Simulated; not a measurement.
# MgSnP2: how the settings move a single-point run

Aim: see which settings change the result for MgSnP2, by how much, and at what cost. The cell is built on a prototype (ordering on wurtzite) and needn't be the phase found in nature.

Program: an electronic-structure code. Level of theory: reference: DFT, PBE, plane waves, PAW. These are calculated values, not measurements.

2 further runs of the same task are left out: 1 for a known fault of the program, 1 that didn't finish.

## (1) The system as given

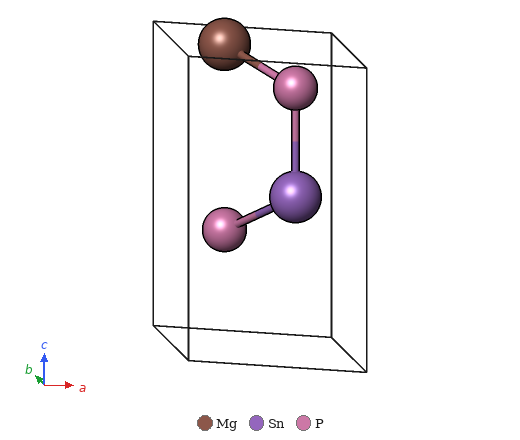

The starting structure, seen slightly off an axis (magnesium brown, tin purple, phosphorus pink).

Coordinates:

```cif
data_structure
_symmetry_space_group_name_H-M 'P 1'
_symmetry_Int_Tables_number 1
_cell_length_a 4.1350
_cell_length_b 4.1350
_cell_length_c 6.7945
_cell_angle_alpha 90.000
_cell_angle_beta 90.000
_cell_angle_gamma 120.000
_cell_volume 100.61
loop_
_atom_site_label
_atom_site_type_symbol
_atom_site_fract_x
_atom_site_fract_y
_atom_site_fract_z
_atom_site_occupancy
Mg1 Mg 0.33333 0.66667 0.97545 1
Sn1 Sn 0.66667 0.33333 0.52528 1
P1 P 0.33333 0.66667 0.36648 1
P2 P 0.66667 0.33333 0.88279 1
```

## (2) The reference run

Contents of input.yaml:

```yaml
crystal:
  lattice:
    - [4.1349787864, 0.0, 0.0]
    - [-2.0674893932, 3.5809966731, 0.0]
    - [0.0, 0.0, 6.7944948838]
  atoms:
    - { symbol: Mg, position: [0.3333333333, 0.6666666667, -0.0245512927] }
    - { symbol: Sn, position: [0.6666666667, 0.3333333333, 0.5252807293] }
    - { symbol: P, position: [0.3333333333, 0.6666666667, 0.3664756021] }
    - { symbol: P, position: [0.6666666667, 0.3333333333, 0.8827949614] }
kpoints:
  mp_grid: { grid: [6, 6, 4] }
hamiltonian:
  xc: pbe
scf:
  occupations: { method: fermi_dirac, width: 0.02 }
  n_extra_bands: 5
output:
  forces: true
  stress: true
  eigenvalues: true
```

The run is started by

```
$ dft run input.yaml --threads 4 --pin off --max-ram 3686MiB --backend cpu --events-out ev --progress --plain --runs-dir out
```

From the output:

```text
[...]
Basis set: ecut = 420 eV, 1967 PW (Γ), exchange–correlation on 60×60×96 points (8 copies of the dense FFT grid, shifted against one another)
[...]
k-points: 24 of 144 (time reversal used)
[...]
SCF iter   1: F=—  HF=-9460.406653 eV  |F-HF|=—  |Δ(HF+E_count)|=         —  Δρ=2.26e-3  dr2=2.84e-2  ethr=1.77e-3  ⟨swp⟩=7.5  Hψ=3067  notcnv=0
preconditioner: auto → Resta (q_TF=auto, 2.277 Å⁻¹)  ε∞=4.3  [insulator: Δε(μ)=0.445 eV  Ē_g=8.159 eV  σ=0.020 eV  W_gap=0.55  n_scr=22 (ndim 8)  ℏωp=14.8 eV  f_vac=0.022  D(μ)=0.41/eV (n_scr^D=0)  ε∞_Penn≈4.3]
SCF iter   2: F=—  HF=-9460.398414 eV  |F-HF|=—  |Δ(HF+E_count)|=   8.24e-3  Δρ=1.13e-3  dr2=5.95e-3  ethr=8.34e-5  ⟨swp⟩=2.6  Hψ=947  notcnv=0  defer=22
[...]
SCF iter   6: F=—  HF=-9460.396556 eV  |F-HF|=—  |Δ(HF+E_count)|=   4.24e-6  Δρ=1.65e-5  dr2=4.80e-7  ethr=1.88e-8  ⟨swp⟩=2.0  Hψ=683  notcnv=0  defer=22
SCF iter   7: F=-9460.396556 eV  HF=-9460.396556 eV  |F-HF|=5.32e-8  |Δ(HF+E_count)|=   3.49e-7  Δρ=5.68e-6  dr2=4.69e-8  ethr=2.94e-10  ⟨swp⟩=11.7  Hψ=2842  notcnv=0
[...]
SCF converged after 7 iterations
Free energy (F): -9460.396556 eV
[...]
E sigma→0 (E₀):  -9460.396287 eV
[...]
Fermi energy:    5.867706 eV
[...]
  P = ⅓ Tr σ = 1.4046 GPa (14.046 kbar)
[...]
```

Run time: 1.4 s. Hardware: 4 threads of an Arm CPU, shared host; peak memory 0.36 GiB.

## (3) Changed: accuracy high

input.yaml, as its differences from that of step 2:

```diff
@@ -21 +21,2 @@
   eigenvalues: true
+accuracy: high
```

The run is started by

```
$ dft run input.yaml --threads 4 --pin off --max-ram 3686MiB --backend cpu --events-out ev --progress --plain --runs-dir out
```

Log:

```text
Warning: RAYON_NUM_THREADS=4 ignored (pool sized by the plan → 4); use --threads N
scf.n_extra_bands = 5 over 17 filled bands (N_el = 34.0): the run solves 22 bands
Engine: dft, aarch64-unknown-linux-gnu
Pseudopotentials: kind: paw
Pseudopotential: Mg, paw, valence charge 10, recommended cutoff 420 eV (normal), Mg.paw
Pseudopotential: Sn, paw, valence charge 14, recommended cutoff 420 eV (normal), Sn.paw
Pseudopotential: P, paw, valence charge 5, recommended cutoff 420 eV (normal), P.paw
Functional definition: PBE
  parameter kappa = 0.804
  parameter beta = 0.06672455060314922
  exchange = pbe_x(kappa = kappa, mu = beta*pi^2/3)
  correlation = pbe_c(beta = beta)
Crystal: 4 atoms, lattice volume = 100.608 Å³
Basis set: ecut = 420 eV, 1967 PW (Γ), exchange–correlation on 64×64×108 points (8 copies of the dense FFT grid, shifted against one another)
Bands: 22, of which v1, the nominal top of the filled ones, is band 17 counted from 1 (16 counted from 0)
Symmetry: 6 space group operations
Space group: P3m1 (ITA 156), of the structure as read, at distance tolerance 4.7e-5 Å
k-points: 24 of 144 (time reversal used)
Non-local potential: Mg, projectors of the file, l = 0: 3, l = 1: 2, l = 2: 1
Non-local potential: Sn, projectors of the file, l = 0: 2, l = 1: 2, l = 2: 2, l = 3: 2
Non-local potential: P, projectors of the file, l = 0: 2, l = 1: 2, l = 2: 2
PAW form: soft (Blöchl's): semilocal exchange-correlation on the pseudo side does not see the compensation charge
PAW one-centre angular grid: Mg, 110 points (default); XC on 64 Gauss nodes
PAW one-centre angular grid: Sn, 590 points (default); XC on 64 Gauss nodes
PAW one-centre angular grid: P, 110 points (default); XC on 64 Gauss nodes
Initial density: superposition of atomic densities (neutral atoms: chi_scale 0, normalization atom), corrected by the library's trained network
Initial wavefunctions: pseudopotential atomic-orbital guess
Functional: x = pbe(κ = 0.804, μ = 0.2195149727645171), c = pbe(β = 0.06672455060314922)
SCF iter   1: F=—  HF=-9460.406718 eV  |F-HF|=—  |Δ(HF+E_count)|=         —  Δρ=2.26e-3  dr2=2.84e-2  ethr=1.77e-3  ⟨swp⟩=7.5  Hψ=3075  notcnv=0
preconditioner: auto → Resta (q_TF=auto, 2.277 Å⁻¹)  ε∞=4.3  [insulator: Δε(μ)=0.445 eV  Ē_g=8.159 eV  σ=0.020 eV  W_gap=0.55  n_scr=22 (ndim 8)  ℏωp=14.8 eV  f_vac=0.022  D(μ)=0.41/eV (n_scr^D=0)  ε∞_Penn≈4.3]
SCF iter   2: F=—  HF=-9460.398453 eV  |F-HF|=—  |Δ(HF+E_count)|=   8.27e-3  Δρ=1.13e-3  dr2=5.94e-3  ethr=8.34e-5  ⟨swp⟩=2.7  Hψ=955  notcnv=0  defer=22
SCF iter   3: F=—  HF=-9460.396690 eV  |F-HF|=—  |Δ(HF+E_count)|=   1.76e-3  Δρ=4.14e-4  dr2=5.27e-4  ethr=1.75e-5  ⟨swp⟩=2.8  Hψ=847  notcnv=0  defer=22
SCF iter   4: F=—  HF=-9460.396560 eV  |F-HF|=—  |Δ(HF+E_count)|=   1.30e-4  Δρ=1.57e-4  dr2=5.27e-5  ethr=1.55e-6  ⟨swp⟩=2.0  Hψ=823  notcnv=0  defer=22
SCF iter   5: F=—  HF=-9460.396552 eV  |F-HF|=—  |Δ(HF+E_count)|=   8.03e-6  Δρ=5.75e-5  dr2=6.33e-6  ethr=1.55e-7  ⟨swp⟩=3.0  Hψ=896  notcnv=0  defer=22
SCF iter   6: F=—  HF=-9460.396556 eV  |F-HF|=—  |Δ(HF+E_count)|=   4.21e-6  Δρ=1.64e-5  dr2=4.78e-7  ethr=1.86e-8  ⟨swp⟩=2.0  Hψ=680  notcnv=0  defer=22
iter 7 met the thresholds in force, and the SCF goes on for the forces or the stress (scf.convergence.dr2_threshold)
SCF iter   7: F=-9460.396556 eV  HF=-9460.396556 eV  |F-HF|=4.90e-8  |Δ(HF+E_count)|=   3.42e-7  Δρ=5.64e-6  dr2=4.75e-8  ethr=2.94e-10  ⟨swp⟩=11.7  Hψ=2826  notcnv=0
SCF iter   8: F=—  HF=-9460.396556 eV  |F-HF|=—  |Δ(HF+E_count)|=   6.61e-8  Δρ=1.41e-6  dr2=2.56e-9  ethr=1.40e-10  ⟨swp⟩=2.0  Hψ=771  notcnv=0
SCF iter   9: F=—  HF=-9460.396556 eV  |F-HF|=—  |Δ(HF+E_count)|=   4.79e-9  Δρ=4.23e-7  dr2=2.18e-10  ethr=7.52e-12  ⟨swp⟩=2.5  Hψ=941  notcnv=0
SCF iter  10: F=-9460.396556 eV  HF=-9460.396556 eV  |F-HF|=2.55e-11  |Δ(HF+E_count)|=  2.00e-10  Δρ=1.35e-7  dr2=3.44e-11  ethr=1.00e-12  ⟨swp⟩=6.1  Hψ=2135  notcnv=0
SCF 1 converged in 10 iterations: F = -9460.396556 eV  dr2 = 3.44e-11
SCF converged after 10 iterations
Free energy (F): -9460.396556 eV
Harris-Foulkes:  -9460.396556 eV  (|F-HF|=2.55e-11)
Internal energy: -9460.396018 eV  (E = F + TS)
E sigma→0 (E₀):  -9460.396287 eV
Entropy (-TS):   -0.000538 eV (-0.135 meV/atom)
Fermi energy:    5.867749 eV
--- Per-component energies (eV) ---
  E_band       = -491.424012
  E_kinetic    = 401.872685
  E_local      = -3115.658895  (includes V_loc(G=0)·N_el)
  E_nonlocal   = 132.393320
  E_hartree    = 1372.960034
  E_xc         = -532.974155
  E_vxc        = -253.105923  (∫ρ·V_xc dr)
  E_paw        = -5570.464951  (= ΣΔE_a)
  E_vpaw       = -402.845291  (= ΣTr[D̂ρ^β])
  E_aug_tail   = 0.000003  (compensation charges beyond the density's cutoff)
  E_ewald      = -2148.524060
  E_smearing   = -0.000538  (= −TS)
  E_closure    = 0.000000  (closes the sum)
  Σ components = -9460.396556   (vs F -9460.396556, Δ=0.00e0)
--- Forces (eV/Å), atoms counted from 1 ---
  atom   1  Mg    -0.00000000    -0.00000000    -0.00461437
  atom   2  Sn     0.00000000     0.00000000    -0.06383172
  atom   3  P      0.00000000    -0.00000000    -0.13090135
  atom   4  P     -0.00000000     0.00000000     0.19934790
  max |Σ_I F_I| component: 4.56e-7 eV/Å
--- Stress (GPa, compression-positive) ---
        1.335635       0.000000       0.000000
        0.000000       1.335635       0.000000
        0.000000       0.000000       1.542399
  P = ⅓ Tr σ = 1.4046 GPa (14.046 kbar)
--- Band table (eV; the first three rows and the last of 24) ---
  k-point 0: bands = ["-68.8155", "-35.6003", "-35.5553", "-35.5553", "-15.8945", "-15.8945", "-15.8847", "-15.8234", "-15.8234", "-6.1040", "-3.7022", "-0.0629", "4.2261", "4.2261", "5.1385", "5.5858", "5.8632", "5.8632", "8.6763", "8.8486", "8.8486", "10.4793"]
  k-point 1: bands = ["-68.8155", "-35.6003", "-35.5553", "-35.5553", "-15.8945", "-15.8945", "-15.8846", "-15.8234", "-15.8234", "-6.0526", "-3.8991", "0.4244", "4.0321", "4.2619", "4.2619", "5.7941", "5.7941", "6.1094", "8.8505", "8.8505", "9.3489", "10.1436"]
  k-point 2: bands = ["-68.8155", "-35.6003", "-35.5553", "-35.5553", "-15.8945", "-15.8945", "-15.8846", "-15.8234", "-15.8234", "-5.9955", "-4.0827", "1.0791", "3.1226", "4.3007", "4.3007", "5.7225", "5.7225", "6.3019", "8.8559", "8.8559", "9.6883", "10.4565"]
  k-point 23: bands = ["-68.8154", "-35.6001", "-35.5563", "-35.5560", "-15.8975", "-15.8780", "-15.8683", "-15.8299", "-15.8296", "-4.1337", "-3.6387", "-1.3224", "1.6441", "2.2345", "3.6622", "3.8224", "4.7687", "7.4769", "8.9162", "9.3031", "10.5816", "10.8480"]
```

It took 1.8 s on 4 threads of an Arm CPU, shared host; peak memory 0.37 GiB.

The changed input (accuracy level) leaves the energy the same to the digits printed.

## (4) Changed: ecutwfc 600

input.yaml, as its differences from that of step 2:

```diff
@@ -21 +21,3 @@
   eigenvalues: true
+basis:
+  ecutwfc: 600
```

The run is started by

```
$ dft run input.yaml --threads 4 --pin off --max-ram 3686MiB --backend cpu --events-out ev --progress --plain --runs-dir out
```

Log:

```text
Warning: RAYON_NUM_THREADS=4 ignored (pool sized by the plan → 4); use --threads N
scf.n_extra_bands = 5 over 17 filled bands (N_el = 34.0): the run solves 22 bands
Engine: dft, aarch64-unknown-linux-gnu
Pseudopotentials: kind: paw
Pseudopotential: Mg, paw, valence charge 10, recommended cutoff 420 eV (normal), Mg.paw
Pseudopotential: Sn, paw, valence charge 14, recommended cutoff 420 eV (normal), Sn.paw
Pseudopotential: P, paw, valence charge 5, recommended cutoff 420 eV (normal), P.paw
Functional definition: PBE
  parameter kappa = 0.804
  parameter beta = 0.06672455060314922
  exchange = pbe_x(kappa = kappa, mu = beta*pi^2/3)
  correlation = pbe_c(beta = beta)
Crystal: 4 atoms, lattice volume = 100.608 Å³
Basis set: ecut = 600 eV, 3369 PW (Γ), exchange–correlation on 72×72×120 points (8 copies of the dense FFT grid, shifted against one another)
Bands: 22, of which v1, the nominal top of the filled ones, is band 17 counted from 1 (16 counted from 0)
Symmetry: 6 space group operations
Space group: P3m1 (ITA 156), of the structure as read, at distance tolerance 4.7e-5 Å
k-points: 24 of 144 (time reversal used)
Non-local potential: Mg, projectors of the file, l = 0: 3, l = 1: 2, l = 2: 1
Non-local potential: Sn, projectors of the file, l = 0: 2, l = 1: 2, l = 2: 2, l = 3: 2
Non-local potential: P, projectors of the file, l = 0: 2, l = 1: 2, l = 2: 2
PAW form: soft (Blöchl's): semilocal exchange-correlation on the pseudo side does not see the compensation charge
PAW one-centre angular grid: Mg, 110 points (default); XC on 64 Gauss nodes
PAW one-centre angular grid: Sn, 590 points (default); XC on 64 Gauss nodes
PAW one-centre angular grid: P, 110 points (default); XC on 64 Gauss nodes
Initial density: superposition of atomic densities (neutral atoms: chi_scale 0, normalization atom), corrected by the library's trained network
Initial wavefunctions: pseudopotential atomic-orbital guess
Functional: x = pbe(κ = 0.804, μ = 0.2195149727645171), c = pbe(β = 0.06672455060314922)
SCF iter   1: F=—  HF=-9460.409223 eV  |F-HF|=—  |Δ(HF+E_count)|=         —  Δρ=2.26e-3  dr2=2.83e-2  ethr=1.77e-3  ⟨swp⟩=7.6  Hψ=3082  notcnv=0
preconditioner: auto → Resta (q_TF=auto, 2.277 Å⁻¹)  ε∞=4.3  [insulator: Δε(μ)=0.444 eV  Ē_g=8.159 eV  σ=0.020 eV  W_gap=0.55  n_scr=22 (ndim 8)  ℏωp=14.8 eV  f_vac=0.022  D(μ)=0.41/eV (n_scr^D=0)  ε∞_Penn≈4.3]
SCF iter   2: F=—  HF=-9460.401047 eV  |F-HF|=—  |Δ(HF+E_count)|=   8.18e-3  Δρ=1.13e-3  dr2=5.93e-3  ethr=8.33e-5  ⟨swp⟩=2.9  Hψ=975  notcnv=0  defer=22
SCF iter   3: F=—  HF=-9460.399297 eV  |F-HF|=—  |Δ(HF+E_count)|=   1.75e-3  Δρ=4.12e-4  dr2=5.29e-4  ethr=1.74e-5  ⟨swp⟩=2.9  Hψ=835  notcnv=0  defer=22
SCF iter   4: F=—  HF=-9460.399168 eV  |F-HF|=—  |Δ(HF+E_count)|=   1.29e-4  Δρ=1.57e-4  dr2=5.16e-5  ethr=1.56e-6  ⟨swp⟩=2.0  Hψ=814  notcnv=0  defer=22
SCF iter   5: F=—  HF=-9460.399146 eV  |F-HF|=—  |Δ(HF+E_count)|=   2.17e-5  Δρ=5.77e-5  dr2=6.37e-6  ethr=1.52e-7  ⟨swp⟩=2.9  Hψ=869  notcnv=0  defer=22
SCF iter   6: F=—  HF=-9460.399150 eV  |F-HF|=—  |Δ(HF+E_count)|=   4.22e-6  Δρ=1.63e-5  dr2=4.87e-7  ethr=1.87e-8  ⟨swp⟩=2.0  Hψ=680  notcnv=0  defer=22
SCF iter   7: F=-9460.399151 eV  HF=-9460.399151 eV  |F-HF|=4.82e-8  |Δ(HF+E_count)|=   3.43e-7  Δρ=5.70e-6  dr2=4.88e-8  ethr=2.94e-10  ⟨swp⟩=11.8  Hψ=2874  notcnv=0
SCF 1 converged in 7 iterations: F = -9460.399151 eV  dr2 = 4.88e-8
SCF converged after 7 iterations
Free energy (F): -9460.399151 eV
Harris-Foulkes:  -9460.399151 eV  (|F-HF|=4.82e-8)
Internal energy: -9460.398612 eV  (E = F + TS)
E sigma→0 (E₀):  -9460.398882 eV
Entropy (-TS):   -0.000538 eV (-0.135 meV/atom)
Fermi energy:    5.867443 eV
--- Per-component energies (eV) ---
  E_band       = -491.445643
  E_kinetic    = 401.920725
  E_local      = -3115.681054  (includes V_loc(G=0)·N_el)
  E_nonlocal   = 132.374696
  E_hartree    = 1372.969057
  E_xc         = -532.981689
  E_vxc        = -253.114240  (∫ρ·V_xc dr)
  E_paw        = -5570.476287  (= ΣΔE_a)
  E_vpaw       = -402.883666  (= ΣTr[D̂ρ^β])
  E_aug_tail   = -0.000001  (compensation charges beyond the density's cutoff)
  E_ewald      = -2148.524060
  E_smearing   = -0.000538  (= −TS)
  E_closure    = 0.000000  (closes the sum)
  Σ components = -9460.399151   (vs F -9460.399151, Δ=0.00e0)
--- Forces (eV/Å), atoms counted from 1 ---
  atom   1  Mg    -0.00000000    -0.00000000    -0.00456084
  atom   2  Sn     0.00000000     0.00000000    -0.06381843
  atom   3  P      0.00000000    -0.00000000    -0.12980529
  atom   4  P      0.00000000    -0.00000000     0.19812360
  max |Σ_I F_I| component: 6.10e-5 eV/Å
--- Stress (GPa, compression-positive) ---
        1.330557       0.000000       0.000000
        0.000000       1.330557       0.000000
        0.000000       0.000000       1.535808
  P = ⅓ Tr σ = 1.3990 GPa (13.990 kbar)
--- Band table (eV; the first three rows and the last of 24) ---
  k-point 0: bands = ["-68.8164", "-35.6014", "-35.5563", "-35.5563", "-15.8957", "-15.8957", "-15.8857", "-15.8244", "-15.8244", "-6.1040", "-3.7025", "-0.0629", "4.2260", "4.2260", "5.1383", "5.5854", "5.8629", "5.8629", "8.6758", "8.8484", "8.8484", "10.4791"]
  k-point 1: bands = ["-68.8164", "-35.6014", "-35.5563", "-35.5563", "-15.8957", "-15.8957", "-15.8857", "-15.8244", "-15.8244", "-6.0527", "-3.8994", "0.4244", "4.0319", "4.2618", "4.2618", "5.7938", "5.7938", "6.1090", "8.8503", "8.8503", "9.3482", "10.1435"]
  k-point 2: bands = ["-68.8164", "-35.6014", "-35.5563", "-35.5563", "-15.8957", "-15.8957", "-15.8856", "-15.8244", "-15.8244", "-5.9956", "-4.0830", "1.0790", "3.1224", "4.3005", "4.3005", "5.7222", "5.7222", "6.3016", "8.8557", "8.8557", "9.6880", "10.4559"]
  k-point 23: bands = ["-68.8164", "-35.6013", "-35.5574", "-35.5571", "-15.8986", "-15.8791", "-15.8693", "-15.8310", "-15.8306", "-4.1339", "-3.6390", "-1.3224", "1.6441", "2.2343", "3.6620", "3.8223", "4.7684", "7.4767", "8.9159", "9.3027", "10.5810", "10.8475"]
```

Wall time 2 s (4 threads of an Arm CPU, shared host); peak memory 0.44 GiB.

Changing the cutoff moves the energy by -0.6 meV/atom. More plane waves (600 against 420 eV) lower the energy, so the reference carries about that much basis error. Cost: 2 s against 1.4 s.

[end of part 1 of 2]
